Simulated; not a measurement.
## Run report: SiH3F, nudged elastic band

System: SiH3F.
Method: UKS B3LYP/def2-SVP.

One setting was made poor on purpose. It belongs to a series of runs on one base structure; here: band between the two ends. Figures and captions count atoms from 1; the log counts them from 0 in places.

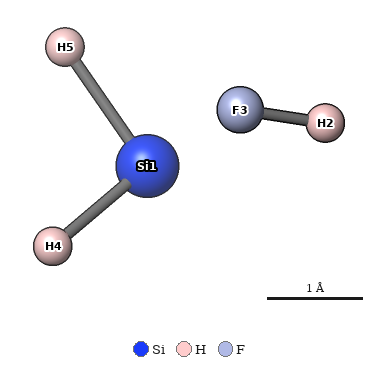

*The starting structure (ball-and-stick view, seen at a tilt; atoms are numbered from 1 in the order of the input).*

## Summary

- outcome: converged
- highest image above the start: 0.360 eV
- highest image above the end: 3.614 eV
- hardware: 1 thread of Arm Neoverse V1, 24 GiB of memory available, shared host
- wall time: 83 s
- peak memory: 0.11 GiB

## Remarks

A deliberately poor setting: straight start. Whether the highest image is a saddle point, and of what order, was not checked.

## Input file
```yaml
crystal:
  periodic: [false, false, false]
  atoms:
    - { symbol: Si, position_ang: [-0.720414, 0.03753, 0.645262] }
    - { symbol: H, position_ang: [0.361243, -1.359831, -1.223623] }
    - { symbol: F, position_ang: [0.719142, -0.531468, -0.982171] }
    - { symbol: H, position_ang: [0.465724, 0.421501, 1.526937] }
    - { symbol: H, position_ang: [-0.825695, 1.432268, 0.033795] }
magnetization:
  spin_polarized: true
basis:
  gaussian: { orbitals: def2-SVP }
hamiltonian:
  xc: b3lyp
neb:
  order_check: false
  images: 7
  f_tol: 0.05
  max_iterations: 60
  initial_path: linear
  final_atoms:
    - { symbol: Si, position_ang: [-0.03298397, -0.00752536, 0.02354063] }
    - { symbol: H, position_ang: [-0.60276159, -1.32358723, -0.36966244] }
    - { symbol: F, position_ang: [1.2708783, 0.29156192, -0.90436423] }
    - { symbol: H, position_ang: [0.39463075, -0.03421242, 1.44753464] }
    - { symbol: H, position_ang: [-1.02976349, 1.0737631, -0.19684861] }
```

Launched with:
```bash
dft run input.yaml --threads 1 --pin off --max-ram 2048MiB --backend cpu --events-out ev --progress --plain --runs-dir out
```

## Output
```
Engine: dft, aarch64-unknown-linux-gnu
Functional definition: B3LYP
  parameter a0 = 0.2
  parameter ax = 0.72
  parameter ac = 0.81
  exchange = (1 - a0 - ax)*slater_x + ax*b88_x + a0*exact_x
  correlation = (1 - ac)*vwn_rpa_c + ac*lyp_c
480 factors; integrals over basis functions are off by at most 2.9e-4 eV
mean field evaluation 1: about -10636.0084 eV, gradient 1.8e1 eV
mean field evaluation 2: about -10635.5640 eV, gradient 2.4e1 eV
mean field evaluation 4: about -10637.1998 eV, gradient 2.9e-1 eV
mean field evaluation 8: about -10637.2035 eV, gradient 1.2e-2 eV
mean field evaluation 16: about -10636.0243 eV, gradient 4.5e0 eV
mean field -10637.20353294 eV, -390.9100196799 hartree, gradient 3.0e-5 eV, S^2 0.000000; 1 other end points of the search recorded, 0 dependent functions left out
the calculation of the forces begins
reference -10637.20372597 eV, -390.9100267739 hartree; 13, 13 occupied and 34, 34 virtual orbitals, 480 factors
480 factors; integrals over basis functions are off by at most 7.5e-4 eV
mean field -10640.45755410 eV, -391.0296027520 hartree, gradient 1.5e-5 eV, S^2 0.000000; 0 other end points of the search recorded, 0 dependent functions left out
[... from here on the field's lines of each further geometry are left out, up to the last ...]
NEB iter   1: max|band force component| = 3.792e0 eV/Å  barrier→ = 1.0898 eV  barrier← = 4.3438 eV  Δτ_max = 0.1267 Å  (283 SCF iters)
NEB iter   2: max|band force component| = 2.255e0 eV/Å  barrier→ = 0.4287 eV  barrier← = 3.6827 eV  Δτ_max = 0.2000 Å  (189 SCF iters)
NEB iter   3: max|band force component| = 1.170e1 eV/Å  barrier→ = 1.2986 eV  barrier← = 4.5526 eV  Δτ_max = 0.0927 Å  (186 SCF iters)
NEB iter   4: max|band force component| = 6.216e-1 eV/Å  barrier→ = 0.3596 eV  barrier← = 3.6137 eV  Δτ_max = 0.0807 Å  (180 SCF iters)
NEB iter   5: max|band force component| = 4.250e-1 eV/Å  barrier→ = 0.3667 eV  barrier← = 3.6207 eV  CI = image 3  Δτ_max = 0.0287 Å  (173 SCF iters)
NEB iter   6: max|band force component| = 2.642e-1 eV/Å  barrier→ = 0.3603 eV  barrier← = 3.6143 eV  CI = image 3  Δτ_max = 0.0055 Å  (167 SCF iters)
NEB iter   7: max|band force component| = 7.383e-2 eV/Å  barrier→ = 0.3602 eV  barrier← = 3.6142 eV  CI = image 3  Δτ_max = 0.0013 Å  (149 SCF iters)
the calculation of the forces begins
reference -10640.29591631 eV, -391.0236626728 hartree; 13, 13 occupied and 34, 34 virtual orbitals, 480 factors
480 factors; integrals over basis functions are off by at most 8.6e-4 eV
mean field -10636.84333852 eV, -390.8967827792 hartree, gradient 1.2e-5 eV, S^2 0.000000; 2 other end points of the search recorded, 0 dependent functions left out
the calculation of the forces begins
reference -10636.84352569 eV, -390.8967896577 hartree; 13, 13 occupied and 34, 34 virtual orbitals, 480 factors
NEB iter   8: max|band force component| = 1.227e-2 eV/Å  barrier→ = 0.3602 eV  barrier← = 3.6142 eV  CI = image 3  Δτ_max = 0.0000 Å  (327 SCF iters)
```

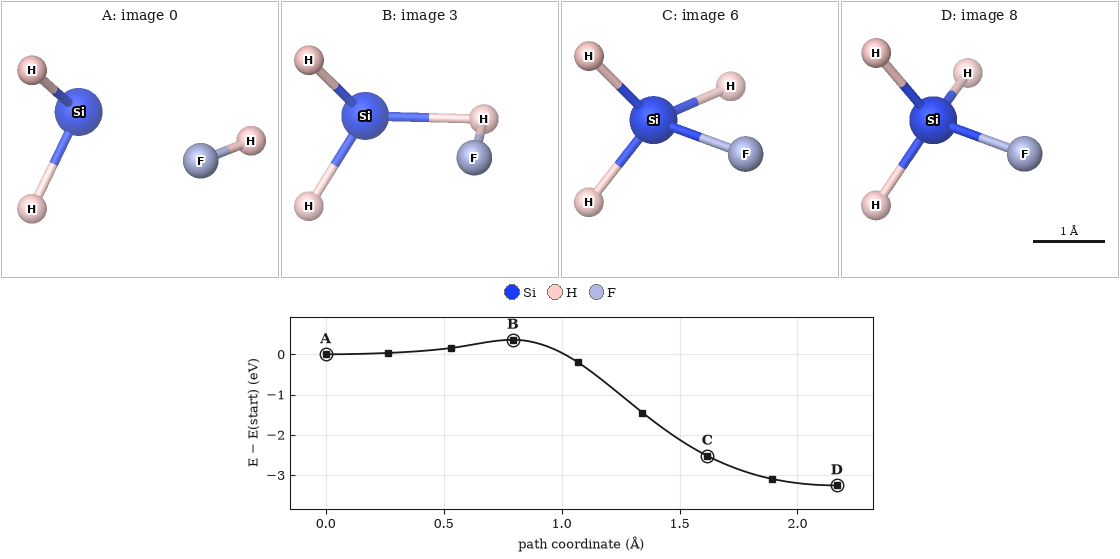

*Images of the last band (counted from 0; ball-and-stick, seen at a tilt) above the energy along the path; the line is a cubic interpolation that uses the forces.*

The highest image is number 3, 0.360 eV above the start and 3.614 eV above the end (the climbing image); the end lies 3.254 eV below the start. The path is 2.17 Å long. The band converged in 8 iterations.

```
Total energy: -10636.84352569 eV, -390.8967896577 hartree
Atom 0 at    -0.445312    -0.042561     0.356873 Å, force    -0.000508     0.000128     0.000596 eV/Å
Atom 1 at     0.042951    -1.141926    -0.807739 Å, force    -0.000061    -0.000021     0.000018 eV/Å
Atom 2 at     0.894434    -0.403581    -1.046718 Å, force     0.000706    -0.000223    -0.000760 eV/Å
Atom 3 at     0.435835     0.262578     1.536441 Å, force    -0.000101     0.000073     0.000042 eV/Å
Atom 4 at    -0.927908     1.325489    -0.038657 Å, force    -0.000036     0.000043     0.000104 eV/Å
Dipole moment:    -0.131810    -0.033311     0.091643 e Å
this run last wrote the band of iteration 8 to [file]
```

## The last band as extended XYZ (Å, eV, eV/Å)
```
5
Properties=species:S:1:pos:R:3:forces:R:3 image=0 energy=-10637.20353
Si   -0.7204    0.0375    0.6453   -0.0161  -0.0248   0.0055
H     0.3612   -1.3598   -1.2236    0.0004  -0.0006  -0.0018
F     0.7191   -0.5315   -0.9822    0.0012   0.0024   0.0006
H     0.4657    0.4215    1.5269    0.0132   0.0041   0.0068
H    -0.8257    1.4323    0.0338    0.0013   0.0189  -0.0111
5
Properties=species:S:1:pos:R:3:forces:R:3 image=1 energy=-10637.16929
Si   -0.6530    0.0016    0.5661   -0.0839   0.0238   0.0886
H     0.2402   -1.2753   -1.0682    0.0942  -0.0998  -0.1484
F     0.7957   -0.5151   -1.0347   -0.0419  -0.0163   0.0250
H     0.4643    0.3832    1.5273    0.0010   0.0575   0.0001
H    -0.8472    1.4055    0.0097    0.0306   0.0348   0.0346
5
Properties=species:S:1:pos:R:3:forces:R:3 image=2 energy=-10637.04962
Si   -0.5674   -0.0257    0.4735   -0.3671   0.0296   0.3372
H     0.1478   -1.1698   -0.9171    0.3502  -0.0668  -0.3481
F     0.8421   -0.4936   -1.0616   -0.1059  -0.1993  -0.0429
H     0.4602    0.3209    1.5288    0.0324   0.1410  -0.0066
H    -0.8828    1.3683   -0.0235    0.0903   0.0956   0.0604
5
Properties=species:S:1:pos:R:3:forces:R:3 image=3 energy=-10636.84334
Si   -0.4453   -0.0426    0.3569   -0.0005   0.0001   0.0006
H     0.0430   -1.1419   -0.8077   -0.0001   0.0000   0.0000
F     0.8944   -0.4036   -1.0467    0.0007  -0.0002  -0.0008
H     0.4358    0.2626    1.5364   -0.0001   0.0001   0.0000
H    -0.9279    1.3255   -0.0387    0.0000   0.0000   0.0001
5
Properties=species:S:1:pos:R:3:forces:R:3 image=4 energy=-10637.39808
Si   -0.3284   -0.0447    0.2544    1.6687   0.1035  -1.3760
H    -0.0812   -1.2010   -0.7399   -2.0357  -0.9601   1.1162
F     0.9676   -0.2665   -1.0182    0.8330   1.5971   0.3558
H     0.4047    0.2237    1.5410   -0.2123  -0.3864  -0.0241
H    -0.9627    1.2885   -0.0371   -0.2537  -0.3541  -0.0719
5
Properties=species:S:1:pos:R:3:forces:R:3 image=5 energy=-10638.65148
Si   -0.2138   -0.0315    0.1642    1.9705   0.3316  -1.4847
H    -0.2089   -1.2651   -0.6723   -2.4990  -1.2010   1.3565
F     1.0394   -0.1281   -0.9876    1.0435   1.9937   0.4402
H     0.3757    0.1802    1.5369   -0.2567  -0.5628  -0.1550
H    -0.9924    1.2446   -0.0410   -0.2583  -0.5615  -0.1569
5
Properties=species:S:1:pos:R:3:forces:R:3 image=6 energy=-10639.72196
Si   -0.1235   -0.0168    0.0958    0.9932   0.1868  -0.7354
H    -0.3489   -1.3138   -0.5836   -1.6558  -0.5598   1.0584
F     1.1245    0.0091   -0.9691    0.8744   1.3623   0.1605
H     0.3575    0.1291    1.5166   -0.1127  -0.4893  -0.2496
H    -1.0096    1.1924   -0.0596   -0.0991  -0.4999  -0.2339
5
Properties=species:S:1:pos:R:3:forces:R:3 image=7 energy=-10640.29572
Si   -0.0643   -0.0113    0.0482    0.2749   0.0313  -0.2175
H    -0.4842   -1.3328   -0.4790   -0.6735  -0.0922   0.5220
F     1.2111    0.1531   -0.9473    0.3827   0.6095   0.0792
H     0.3573    0.0600    1.4830    0.0312  -0.2923  -0.1652
H    -1.0200    1.1310   -0.1047   -0.0152  -0.2563  -0.2186
5
Properties=species:S:1:pos:R:3:forces:R:3 image=8 energy=-10640.45755
Si   -0.0329   -0.0071    0.0238    0.0018  -0.0001  -0.0017
H    -0.6152   -1.3212   -0.3575   -0.0012  -0.0032  -0.0011
F     1.2678    0.2758   -0.9136   -0.0001   0.0002   0.0002
H     0.4029   -0.0280    1.4454    0.0012   0.0004   0.0029
H    -1.0225    1.0805   -0.1978   -0.0017   0.0027  -0.0004
```
